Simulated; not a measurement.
# What AlAs (model cell, started as CsCl type) distorts into, part 2 of 3

Which phase does AlAs (model cell, started as CsCl type) fall into along its unstable mode, and how much energy does it gain?

DFT PBE, scalar-relativistic, plane waves, PAW; PAW set soft_1.

So far, highest frequency on the path or at a solved wavevector (cm⁻¹): step 2 (phonons on a q mesh) 187. Also lowest frequency on the path (cm⁻¹): step 2 -159.

The structure was built from a prototype and need not be the compound's stable phase.

## (6) Relaxing from the distorted cell

Starting from the lowest point found, all atoms and the cell are let go, so that strain and other modes of the same symmetry can join in.

Input file input.yaml:

```yaml
crystal:
  lattice:
    - [-3.2886624373, 0.0, 0.0]
    - [0.0, -3.2886624373, -3.2886624373]
    - [0.0, -3.2886624373, 3.2886624373]
  atoms:
    - { symbol: Al, position: [0.0, 0.5, 0.5] }
    - { symbol: Al, position: [0.0, 0.0, 0.0] }
    - { symbol: As, position: [0.3175550056, 1.0, 0.5] }
    - { symbol: As, position: [0.6824449944, 0.5, 0.0] }
kpoints:
  mp_grid: { grid: [12, 10, 10] }
hamiltonian:
  xc: pbe
  pseudopotentials: { kind: paw, paw: { folder: soft_1 } }
scf:
  occupations: { method: methfessel_paxton, width: 0.2 }
output:
  forces: true
  stress: true
  eigenvalues: true
relax:
  adjacent_minimum: "off"
  f_tol: 0.002
  max_steps: 120
  cell: { stress_tol: 0.03 }
```

Run with:

```
dft run input.yaml --threads 4 --pin off --max-ram 10240MiB --backend cpu --events-out ev --progress --plain --runs-dir out
```

Numbers of over 12 decimals in the logs are rounded to 6 here.

The log of the run:

```text
[...]
Crystal: 4 atoms, lattice volume = 71.136 Å³
Basis set: ecut = 420 eV, 1419 PW (Γ), exchange–correlation on 48×64×64 points (8 copies of the dense FFT grid, shifted against one another)
Bands: 22, of which v1, the nominal top of the filled ones, is band 18 counted from 1 (17 counted from 0)
Symmetry: 16 space group operations
[...]
k-points: 147 of 1200
[...]
SCF iter   1: F=—  HF=-10787.561291 eV  |F-HF|=—  |Δ(HF+E_count)|=         —  Δρ=2.81e-2  dr2=5.51e-1  ethr=3.10e-3  ⟨swp⟩=5.3  Hψ=14403  notcnv=0
[...]
SCF iter   7: F=-10787.448814 eV  HF=-10787.448814 eV  |F-HF|=1.35e-9  |Δ(HF+E_count)|=   2.87e-7  S|Δr|=    0.00e0  Δρ=1.17e-5  dr2=5.69e-8  ethr=2.78e-10  ⟨swp⟩=3.3  Hψ=13849  notcnv=0
[...]
SCF 1 converged in 7 iterations: F = -10787.448814 eV  dr2 = 5.69e-8
[...]
relax step   1: F+E_penalty+E_count = -10787.44881388 eV  Δ(F+E_penalty+E_count) = +0.000e0 eV  max|allowed force component| = 1.714e-1 eV/Å  Δτ_max = 0.0000 Å  P = +4.638 GPa  Ω = 71.136 Å³  (7 SCF iters, dr2 threshold 1.00e-7 eV, accepted)
Crystal: 4 atoms, lattice volume = 78.156 Å³
Basis set: ecut = 420 eV, 1515 PW (Γ), exchange–correlation on 48×64×64 points (8 copies of the dense FFT grid, shifted against one another)
[...]
SCF iter   6: F=-10787.490385 eV  HF=-10787.490385 eV  |F-HF|=3.97e-9  |Δ(HF+E_count)|=   1.03e-7  S|Δr|=    0.00e0  Δρ=2.04e-5  dr2=1.63e-7  ethr=1.11e-9  ⟨swp⟩=5.3  Hψ=19063  notcnv=0
SCF 2 converged in 6 iterations: F = -10787.490385 eV  dr2 = 1.63e-7
relax step   2: F+E_penalty+E_count = -10787.49038528 eV  Δ(F+E_penalty+E_count) = -4.157e-2 eV  max|allowed force component| = 1.864e-1 eV/Å  Δτ_max = 0.0762 Å  P = -1.073 GPa  Ω = 78.156 Å³  energy of the carried Pulay correction = -1.144e-3 eV  (6 SCF iters, dr2 threshold 4.00e-7 eV, accepted)
Crystal: 4 atoms, lattice volume = 76.374 Å³
Basis set: ecut = 420 eV, 1491 PW (Γ), exchange–correlation on 48×64×64 points (8 copies of the dense FFT grid, shifted against one another)
[...]
SCF iter   5: F=-10787.509005 eV  HF=-10787.509005 eV  |F-HF|=6.44e-8  |Δ(HF+E_count)|=   4.06e-7  S|Δr|=    0.00e0  Δρ=1.37e-5  dr2=1.90e-7  ethr=1.11e-9  ⟨swp⟩=6.8  Hψ=17651  notcnv=0
SCF 3 converged in 5 iterations: F = -10787.509005 eV  dr2 = 1.90e-7
relax step   3: F+E_penalty+E_count = -10787.50900459 eV  Δ(F+E_penalty+E_count) = -1.862e-2 eV  max|allowed force component| = 1.404e-1 eV/Å  Δτ_max = 0.0325 Å  P = +0.039 GPa  Ω = 76.374 Å³  energy of the carried Pulay correction = -8.636e-4 eV  (5 SCF iters, dr2 threshold 4.00e-7 eV, accepted)
[... from here on, the SCF cycles and remarks between the steps are left out ...]
relax step   4: F+E_penalty+E_count = -10787.53668312 eV  Δ(F+E_penalty+E_count) = -2.768e-2 eV  max|allowed force component| = 8.332e-2 eV/Å  Δτ_max = 0.0238 Å  P = +0.269 GPa  Ω = 76.238 Å³  energy of the carried Pulay correction = -8.420e-4 eV  (6 SCF iters, dr2 threshold 4.00e-7 eV, accepted)
relax step   5: F+E_penalty+E_count = -10787.62605515 eV  Δ(F+E_penalty+E_count) = -8.937e-2 eV  max|allowed force component| = 9.861e-2 eV/Å  Δτ_max = 0.0579 Å  P = +0.595 GPa  Ω = 75.945 Å³  energy of the carried Pulay correction = -7.952e-4 eV  (6 SCF iters, dr2 threshold 4.00e-7 eV, accepted)
relax step   6: F+E_penalty+E_count = -10787.73278106 eV  Δ(F+E_penalty+E_count) = -1.067e-1 eV  max|allowed force component| = 3.412e-3 eV/Å  Δτ_max = 0.0011 Å  P = +0.758 GPa  Ω = 76.649 Å³  energy of the carried Pulay correction = -9.072e-4 eV  (6 SCF iters, dr2 threshold 4.00e-7 eV, accepted)
relax step   7: F+E_penalty+E_count = -10787.82719964 eV  Δ(F+E_penalty+E_count) = -9.442e-2 eV  max|allowed force component| = 7.681e-2 eV/Å  Δτ_max = 0.0095 Å  P = +0.857 GPa  Ω = 76.870 Å³  energy of the carried Pulay correction = -9.423e-4 eV  (6 SCF iters, dr2 threshold 4.00e-7 eV, accepted)
relax step   8: F+E_penalty+E_count = -10787.90244825 eV  Δ(F+E_penalty+E_count) = -7.525e-2 eV  max|allowed force component| = 1.209e-1 eV/Å  Δτ_max = 0.0250 Å  P = +1.001 GPa  Ω = 76.581 Å³  energy of the carried Pulay correction = -8.966e-4 eV  (6 SCF iters, dr2 threshold 4.00e-7 eV, accepted)
relax step   9: F+E_penalty+E_count = -10787.92795046 eV  Δ(F+E_penalty+E_count) = -2.550e-2 eV  max|allowed force component| = 3.765e-2 eV/Å  Δτ_max = 0.0275 Å  P = +0.201 GPa  Ω = 78.206 Å³  energy of the carried Pulay correction = -1.151e-3 eV  (6 SCF iters, dr2 threshold 4.00e-7 eV, accepted)
relax step  10: F+E_penalty+E_count = -10787.92851670 eV  Δ(F+E_penalty+E_count) = -5.662e-4 eV  max|allowed force component| = 1.321e-2 eV/Å  Δτ_max = 0.0088 Å  P = +0.025 GPa  Ω = 78.626 Å³  energy of the carried Pulay correction = -1.216e-3 eV  (5 SCF iters, dr2 threshold 1.69e-7 eV, accepted)
relax step  11: F+E_penalty+E_count = -10787.92854246 eV  Δ(F+E_penalty+E_count) = -2.576e-5 eV  max|allowed force component| = 2.137e-3 eV/Å  Δτ_max = 0.0015 Å  P = -0.014 GPa  Ω = 78.618 Å³  energy of the carried Pulay correction = -1.215e-3 eV  (5 SCF iters, dr2 threshold 1.09e-8 eV, accepted)
relax step  12: F+E_penalty+E_count = -10787.92854461 eV  Δ(F+E_penalty+E_count) = -2.158e-6 eV  max|allowed force component| = 1.407e-5 eV/Å  Δτ_max = 0.0002 Å  P = +0.000 GPa  Ω = 78.609 Å³  energy of the carried Pulay correction = -1.214e-3 eV  (5 SCF iters, dr2 threshold 2.85e-10 eV, accepted)
relax step  13: F+E_penalty+E_count = -10788.01857625 eV  Δ(F+E_penalty+E_count) = -9.003e-2 eV  max|allowed force component| = 4.690e-3 eV/Å  Δτ_max = 0.0000 Å  P = +1.208 GPa  Ω = 78.609 Å³  stress off target by 3.31e0 GPa  SCF on the basis re-selected at this cell (its energy is not comparable with the rows above)  (8 SCF iters)
relax step  14: F+E_penalty+E_count = -10788.07199781 eV  Δ(F+E_penalty+E_count) = -5.342e-2 eV  max|allowed force component| = 7.676e-3 eV/Å  Δτ_max = 0.0207 Å  P = +0.861 GPa  Ω = 80.286 Å³  energy of the carried Pulay correction = -3.190e-4 eV  (6 SCF iters, dr2 threshold 4.00e-7 eV, accepted)
relax step  15: F+E_penalty+E_count = -10788.11482626 eV  Δ(F+E_penalty+E_count) = -4.283e-2 eV  max|allowed force component| = 1.615e-2 eV/Å  Δτ_max = 0.0204 Å  P = +0.598 GPa  Ω = 81.894 Å³  energy of the carried Pulay correction = -6.818e-4 eV  (6 SCF iters, dr2 threshold 4.00e-7 eV, accepted)
[...]
relax step  27: F+E_penalty+E_count = -10788.35917184 eV  Δ(F+E_penalty+E_count) = -9.008e-3 eV  max|allowed force component| = 3.104e-3 eV/Å  Δτ_max = 0.0203 Å  P = +0.249 GPa  Ω = 97.286 Å³  energy of the carried Pulay correction = -1.688e-3 eV  (6 SCF iters, dr2 threshold 4.00e-7 eV, accepted)
relax step  28: F+E_penalty+E_count = -10788.36321043 eV  Δ(F+E_penalty+E_count) = -4.039e-3 eV  max|allowed force component| = 7.238e-3 eV/Å  Δτ_max = 0.0182 Å  P = -0.012 GPa  Ω = 99.582 Å³  energy of the carried Pulay correction = -2.403e-3 eV  (6 SCF iters, dr2 threshold 4.00e-7 eV, accepted)
relax step  29: F+E_penalty+E_count = -10788.36347189 eV  Δ(F+E_penalty+E_count) = -2.615e-4 eV  max|allowed force component| = 5.238e-4 eV/Å  Δτ_max = 0.0092 Å  P = +0.080 GPa  Ω = 100.492 Å³  energy of the carried Pulay correction = -2.683e-3 eV  (6 SCF iters, dr2 threshold 8.25e-8 eV, accepted)
relax step  30: F+E_penalty+E_count = -10788.36242140 eV  Δ(F+E_penalty+E_count) = +1.050e-3 eV  max|allowed force component| = 9.737e-2 eV/Å  Δτ_max = 0.0062 Å  P = -0.392 GPa  Ω = 100.670 Å³  energy of the carried Pulay correction = -2.736e-3 eV  (6 SCF iters, dr2 threshold 4.52e-8 eV, rejected (line search))
relax step  31: F+E_penalty+E_count = -10788.36354797 eV  Δ(F+E_penalty+E_count) = -7.609e-5 eV  max|allowed force component| = 2.365e-3 eV/Å  Δτ_max = 0.0001 Å  P = -0.015 GPa  Ω = 100.628 Å³  energy of the carried Pulay correction = -2.724e-3 eV  (8 SCF iters, accepted)
relax step  32: F+E_penalty+E_count = -10788.36360289 eV  Δ(F+E_penalty+E_count) = -5.491e-5 eV  max|allowed force component| = 2.464e-3 eV/Å  Δτ_max = 0.0013 Å  P = -0.011 GPa  Ω = 100.488 Å³  energy of the carried Pulay correction = -2.681e-3 eV  (6 SCF iters, dr2 threshold 3.50e-10 eV, accepted)
relax step  33: F+E_penalty+E_count = -10788.36361781 eV  Δ(F+E_penalty+E_count) = -1.492e-5 eV  max|allowed force component| = 2.376e-5 eV/Å  Δτ_max = 0.0002 Å  P = +0.000 GPa  Ω = 100.444 Å³  energy of the carried Pulay correction = -2.668e-3 eV  (5 SCF iters, dr2 threshold 3.79e-10 eV, accepted)
relax step  34: F+E_penalty+E_count = -10788.37321923 eV  Δ(F+E_penalty+E_count) = -9.601e-3 eV  max|allowed force component| = 2.780e-3 eV/Å  Δτ_max = 0.0000 Å  P = +0.103 GPa  Ω = 100.444 Å³  stress off target by 3.05e-1 GPa  SCF on the basis re-selected at this cell (its energy is not comparable with the rows above)  (7 SCF iters)
relax step  35: F+E_penalty+E_count = -10788.37648151 eV  Δ(F+E_penalty+E_count) = -3.262e-3 eV  max|allowed force component| = 4.086e-3 eV/Å  Δτ_max = 0.0177 Å  P = +0.098 GPa  Ω = 102.561 Å³  energy of the carried Pulay correction = -2.969e-4 eV  (5 SCF iters, dr2 threshold 2.33e-7 eV, accepted)
relax step  36: F+E_penalty+E_count = -10788.37813835 eV  Δ(F+E_penalty+E_count) = -1.657e-3 eV  max|allowed force component| = 1.394e-2 eV/Å  Δτ_max = 0.0199 Å  P = +0.085 GPa  Ω = 105.079 Å³  energy of the carried Pulay correction = -7.306e-4 eV  (6 SCF iters, dr2 threshold 1.09e-7 eV, accepted)
relax step  37: F+E_penalty+E_count = -10788.37829519 eV  Δ(F+E_penalty+E_count) = -1.568e-4 eV  max|allowed force component| = 6.309e-3 eV/Å  Δτ_max = 0.0119 Å  P = +0.033 GPa  Ω = 106.750 Å³  energy of the carried Pulay correction = -1.075e-3 eV  (7 SCF iters, dr2 threshold 5.02e-8 eV, accepted)
relax step  38: F+E_penalty+E_count = -10788.37822468 eV  Δ(F+E_penalty+E_count) = +7.050e-5 eV  max|allowed force component| = 5.641e-8 eV/Å  Δτ_max = 0.0028 Å  P = +0.000 GPa  Ω = 107.193 Å³  energy of the carried Pulay correction = -1.174e-3 eV  (6 SCF iters, dr2 threshold 5.17e-9 eV, accepted)
relax step  39: F+E_penalty+E_count = -10788.37821350 eV  Δ(F+E_penalty+E_count) = +1.119e-5 eV  max|allowed force component| = 5.225e-5 eV/Å  Δτ_max = 0.0004 Å  P = +0.000 GPa  Ω = 107.243 Å³  energy of the carried Pulay correction = -1.186e-3 eV  (7 SCF iters, accepted)
relax step  40: F+E_penalty+E_count = -10788.37994381 eV  Δ(F+E_penalty+E_count) = -1.730e-3 eV  max|allowed force component| = 1.611e-4 eV/Å  Δτ_max = 0.0000 Å  P = +0.005 GPa  Ω = 107.243 Å³  stress off target by 3.47e-2 GPa  SCF on the basis re-selected at this cell (its energy is not comparable with the rows above)  (6 SCF iters)
relax step  41: F+E_penalty+E_count = -10788.37997513 eV  Δ(F+E_penalty+E_count) = -3.132e-5 eV  max|allowed force component| = 2.451e-3 eV/Å  Δτ_max = 0.0077 Å  P = +0.004 GPa  Ω = 108.296 Å³  energy of the carried Pulay correction = -1.287e-4 eV  (6 SCF iters, dr2 threshold 3.02e-9 eV, accepted)
relax step  42: F+E_penalty+E_count = -10788.37993112 eV  Δ(F+E_penalty+E_count) = +4.401e-5 eV  max|allowed force component| = 5.985e-4 eV/Å  Δτ_max = 0.0038 Å  P = +0.006 GPa  Ω = 108.835 Å³  energy of the carried Pulay correction = -1.994e-4 eV  (7 SCF iters, dr2 threshold 3.76e-10 eV, accepted)
relax step  43: F+E_penalty+E_count = -10788.37991352 eV  Δ(F+E_penalty+E_count) = +1.760e-5 eV  max|allowed force component| = 8.741e-4 eV/Å  Δτ_max = 0.0009 Å  P = -0.001 GPa  Ω = 108.973 Å³  energy of the carried Pulay correction = -2.179e-4 eV  (7 SCF iters, accepted)
[...]
SCF iter   5: F=-10788.380144 eV  HF=-10788.380144 eV  |F-HF|=7.28e-12  |Δ(HF+E_count)|=  6.02e-10  S|Δr|=    0.00e0  Δρ=6.50e-8  dr2=8.66e-12  ethr=1.00e-12  ⟨swp⟩=6.4  Hψ=15262  notcnv=0
SCF 44 converged in 5 iterations: F = -10788.380144 eV  dr2 = 8.66e-12
relax step  44: F+E_penalty+E_count = -10788.38014445 eV  Δ(F+E_penalty+E_count) = -2.309e-4 eV  max|allowed force component| = 9.024e-4 eV/Å  Δτ_max = 0.0000 Å  P = -0.002 GPa  Ω = 108.973 Å³  stress off target by 6.16e-3 GPa  SCF on the basis re-selected at this cell (its energy is not comparable with the rows above)  (5 SCF iters)
[...]
SCF converged after 5 iterations
[...]
Free energy (F): -10788.380144 eV
[...]
Internal energy: -10788.380515 eV  (E = F + TS)
E sigma→0 (E₀):  -10788.380237 eV
Entropy (-TS):   0.000370 eV (0.093 meV/atom)
Fermi energy:    4.552087 eV
Step filling:    the computed levels leave a gap of 0.7212 eV = 3.6 smearing widths at the electron count; against every level under it full and every level over it empty, smearing changes F+E_penalty+E_count by +0.046 meV and its σ→0 estimate by -0.046 meV
[...]
--- Forces (eV/Å), atoms counted from 1 ---
  atom   1  Al    -0.00000000     0.00000000     0.00000000
  atom   2  Al     0.00000000    -0.00000000    -0.00000000
  atom   3  As    -0.00090239     0.00000000    -0.00000000
  atom   4  As     0.00090239    -0.00000000     0.00000000
  max |Σ_I F_I| component: 1.41e-17 eV/Å
--- Stress (GPa, compression-positive) ---
        0.006156      -0.000000      -0.000000
       -0.000000      -0.005812       0.000000
       -0.000000       0.000000      -0.005812
  P = ⅓ Tr σ = -0.0018 GPa (-0.018 kbar)
--- Band table (eV; the first three rows and the last of 147) ---
  k-point 0: bands = [... 14 lower, 1.7190, 3.7647, 4.1462, 4.1462, 4.8673, 5.6818, 6.7001, 8.1981]
  k-point 1: bands = [... 14 lower, 1.7860, 3.6473, 3.8566, 4.1351, 5.2359, 6.0123, 7.0451, 8.5273]
  k-point 2: bands = [... 14 lower, 1.9836, 2.8324, 3.8165, 4.0770, 5.4807, 7.4075, 7.4263, 8.8700]
  k-point 146: bands = [... 14 lower, 1.6287, 1.6287, 1.6426, 1.6426, 6.9940, 6.9940, 8.1282, 8.1282]
--- Relaxed structure (39 steps of the walk, 37 accepted, 5 SCFs on fresh bases) ---
  F+E_penalty+E_count = -10788.38014445 eV   max|allowed force component| = 9.024e-4 eV/Å   (the final SCF, on the basis selected at the relaxed cell)
  cell:  # Å, volume = 108.9726 Å³
    - [-6.710979, 0, 0]
    - [0, -2.849383, -2.849383]
    - [0, -2.849383, 2.849383]
  atoms:
    - { symbol: Al, position: [-9.560684199590117e-19, 0.5, 0.5] }
    - { symbol: Al, position: [-9.560684199590117e-19, 0, 0] }
    - { symbol: As, position: [0.231768, 1.0, 0.5] }
    - { symbol: As, position: [0.768232, 0.5, 0.0] }
```

It took 2.2 min on 4 threads of Intel Xeon Platinum 8488C (Sapphire Rapids), shared host; peak memory 0.66 GiB; 8.4 min of CPU time.

The steps of the relaxation (22 of 44):

```csv
step,energy less that of the first step (eV),largest force component (eV/Å),pressure (GPa),volume (Å³)
1,0.0000,0.1714,4.64,71.14
3,-0.0602,0.1404,0.04,76.37
5,-0.1772,0.0986,0.59,75.95
7,-0.3784,0.0768,0.86,76.87
9,-0.4791,0.0376,0.20,78.21
11,-0.4797,0.0021,-0.01,78.62
13*,-0.5698,0.0047,1.21,78.61
15,-0.6660,0.0161,0.60,81.89
17,-0.7392,0.0123,0.56,84.79
19,-0.7828,0.1099,-0.37,88.46
21,-0.7884,0.0308,-0.08,89.02
24,-0.8634,0.0016,0.51,90.88
26,-0.9014,0.0049,0.32,95.09
28,-0.9144,0.0072,-0.01,99.58
30,-0.9136,0.0974,-0.39,100.67
32,-0.9148,0.0025,-0.01,100.49
34*,-0.9244,0.0028,0.10,100.44
36,-0.9293,0.0139,0.09,105.08
38,-0.9294,0.0000,0.00,107.19
40*,-0.9311,0.0002,0.01,107.24
42,-0.9311,0.0006,0.01,108.83
44*,-0.9313,0.0009,0.00,108.97
```

Relaxation steps marked * repeat the geometry before them on a plane-wave basis chosen anew for their cell, so energy and pressure can jump there. Other such steps can lie between the rows shown. Relaxation steps 20, 30 were tried and not accepted.

Forces are held to the 16 operations that the run works with; a distortion that breaks them can't arise in this run.

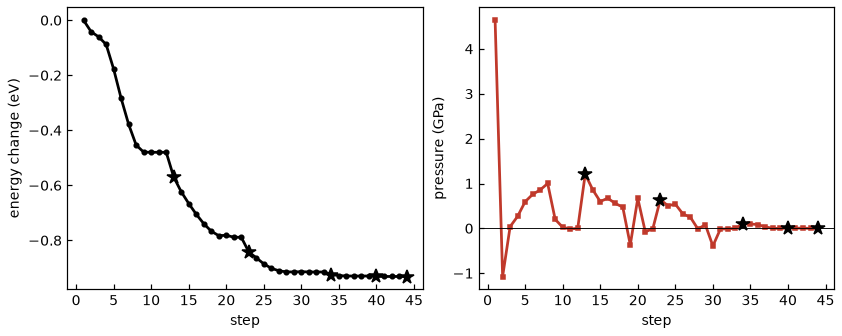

Energy and pressure along the relaxation. Stars mark steps on a basis chosen anew.

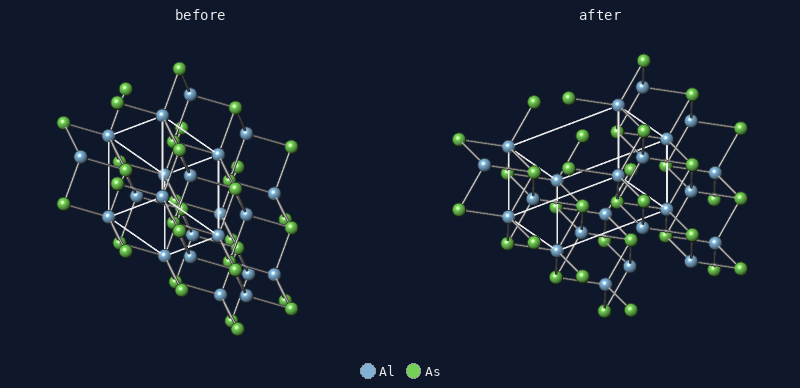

Before and after, at one scale.

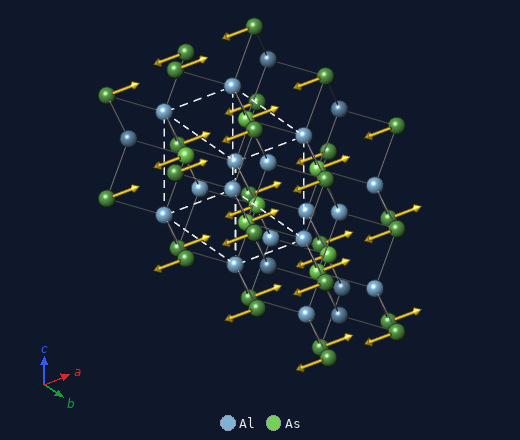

Displacements in the relaxation, exaggerated, measured against the changing cell; the longest in the cell stands for 0.58 Å. 1×2×1 cells are drawn. Some periodic images of atoms are drawn too.

```csv
cell as run,before,after,change
a (Å),3.289,6.711,+104.1 %
b (Å),4.651,4.030,-13.4 %
c (Å),4.651,4.030,-13.4 %
volume (Å³/atom),17.78,27.24,+53.2 %
```

The atoms that moved most (Å, as changes of fractional coordinates times the final cell):

```csv
atom,dx,dy,dz,length
As4,-0.576,0.000,0.000,0.576
As3,0.576,0.000,0.000,0.576
```

Final coordinates:

```cif
data_structure
_symmetry_space_group_name_H-M 'P 1'
_symmetry_Int_Tables_number 1
_cell_length_a 6.7110
_cell_length_b 4.0296
_cell_length_c 4.0296
_cell_angle_alpha 90.000
_cell_angle_beta 90.000
_cell_angle_gamma 90.000
_cell_volume 108.97
loop_
_atom_site_label
_atom_site_type_symbol
_atom_site_fract_x
_atom_site_fract_y
_atom_site_fract_z
_atom_site_occupancy
Al1 Al 0.00000 0.50000 0.50000 1
Al2 Al 0.00000 0.00000 0.00000 1
As3 As 0.23177 0.00000 0.50000 1
As4 As 0.76823 0.50000 0.00000 1
```

This step gave:

| Quantity | Value |
| --- | --- |
| pressure | -0.001823 GPa |
| volume per atom | 27.24 Å³ |
| gap on the k-mesh | 0.7212 eV |

The distorted start has space group P4/nmm; the relaxation ends in P4/nmm.

## (7) The new phase in its own primitive cell

The relaxed structure is symmetrised, reduced to its primitive cell and relaxed tightly, as its phonons need.

input.yaml, the sections that differ from step 6:

```yaml
crystal:
  lattice:
    - [4.029636022, 0.0, 0.0]
    - [0.0, 4.029636022, 0.0]
    - [0.0, 0.0, 6.710978729]
  atoms:
    - { symbol: Al, position: [0.5, 0.5, 0.0] }
    - { symbol: Al, position: [0.0, 0.0, 0.0] }
    - { symbol: As, position: [0.0, 0.5, 0.2317682407] }
    - { symbol: As, position: [0.5, 0.0, 0.7682317593] }
kpoints:
  mp_grid: { grid: [6, 6, 4] }
scf:
  occupations: { method: fixed }
relax:
  adjacent_minimum: "off"
  f_tol: 0.001
  max_steps: 60
  cell: { stress_tol: 0.01 }
# hamiltonian, output: as in step 6
```

The log of the run:

```text
[...]
Crystal: 4 atoms, lattice volume = 108.973 Å³
Basis set: ecut = 420 eV, 2119 PW (Γ), exchange–correlation on 54×54×90 points (8 copies of the dense FFT grid, shifted against one another)
Bands: 22, of which v1, the nominal top of the filled ones, is band 18 counted from 1 (17 counted from 0)
Symmetry: 16 space group operations
[...]
k-points: 30 of 144
[...]
--- Relaxed structure (6 steps of the walk, 6 accepted, 1 SCFs on fresh bases) ---
[...]
cell:  # Å, volume = 108.9163 Å³
    - [4.033123, 0, 0.0]
    - [0, 4.033123, 0.0]
    - [0.0, 0.0, 6.695919]
  atoms:
    - { symbol: Al, position: [0.5, 0.5, 0] }
    - { symbol: Al, position: [0, 0, 0] }
    - { symbol: As, position: [0, 0.5, 0.231706] }
    - { symbol: As, position: [0.5, 0, 0.768294] }
[key lines of the parts left out:]
SCF converged after 5 iterations
Free energy (F): -10788.371037 eV
Fermi energy:    4.147000 eV
P = ⅓ Tr σ = 0.0034 GPa (0.034 kbar)
```

Run time: 6.9 s. Hardware: 4 threads; peak memory 0.5 GiB; 25 s of CPU time.

Relaxation path:

```csv
step,energy less that of the first step (eV),largest force component (eV/Å),pressure (GPa),volume (Å³)
1,0.0000,0.0235,-0.01,108.97
2,-0.0001,0.0088,-0.01,109.26
3,-0.0001,0.0002,0.00,109.14
4,-0.0001,0.0001,0.00,109.13
5,-0.0001,0.0006,0.01,108.96
6,-0.0001,0.0004,0.00,108.92
7*,-0.0001,0.0004,0.00,108.92
```

Relaxation steps marked * repeat the geometry before them on a plane-wave basis chosen anew for their cell, so energy and pressure can jump there.

The run keeps the 16 symmetry operations that it works with, so distortions that break them were not tested.

```csv
"conventional cell, symmetrised",before,after,change
a (Å),4.030,4.033,+0.1 %
b (Å),4.030,4.033,+0.1 %
c (Å),6.711,6.696,-0.2 %
volume (Å³/atom),27.24,27.23,-0.1 %
```

Final coordinates:

```xyz
4
Lattice="4.0331 0.0000 0.0000 0.0000 4.0331 0.0000 0.0000 0.0000 6.6959" Properties=species:S:1:pos:R:3 pbc="T T T"
Al    2.0166    2.0166    0.0000
Al    0.0000    0.0000    0.0000
As    0.0000    2.0166    1.5515
As    2.0166    0.0000    5.1444
```

Numbers from this step:

* pressure: 0.003425 GPa
* gap on the k-mesh: 0.7092 eV
* volume per atom: 27.23 Å³
* direct gap on mesh: 0.7092 eV

The largest force component left is 0.37 meV/Å and the pressure is 0.003 GPa, within the tolerances set. The cell now holds 27.23 Å³/atom.

[end of part 2 of 3]

[Logs are printed without paths, hosts, clocks, repeated set-up lines and the standing remarks that a program may print on its own settings, such as how far it seeks lower states.]

[Hosts, paths, dates, database ids (printed as entryN), source tags and the programs' standing remarks are cut or masked in the printed files.]
